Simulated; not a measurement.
# Neighbours in BaCS₃, shell by shell

BaCS₃ in the trigonal space group R3m, with a = 6.478 Å and c = 9.141 Å. The picture shows the structure after relaxing cell and atoms with PBEsol.

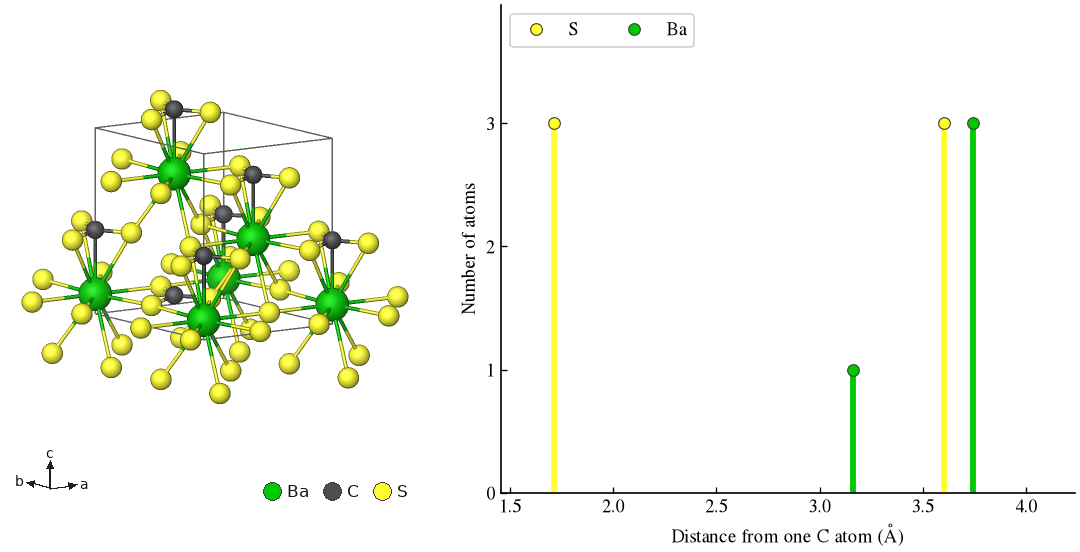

Counting outward from one C, the atoms come in shells: 3 S at 1.71 Å, 1 Ba at 3.16 Å, 3 S at 3.60 Å and 3 Ba at 3.74 Å. These are the distances at which a pair distribution function of the crystal peaks.

| distance (Å) | element | atoms |
| --- | --- | --- |
| 1.713 | S | 3 |
| 3.160 | Ba | 1 |
| 3.602 | S | 3 |
| 3.742 | Ba | 3 |

The structure was constructed for the calculation and doesn't come from an experiment.

The run (cell relaxation, PBEsol, BaCS3, 5 atoms, k-mesh 6×6×6, cutoff 420 eV) took 13 s on 8 threads of Arm Neoverse N1, shared host.
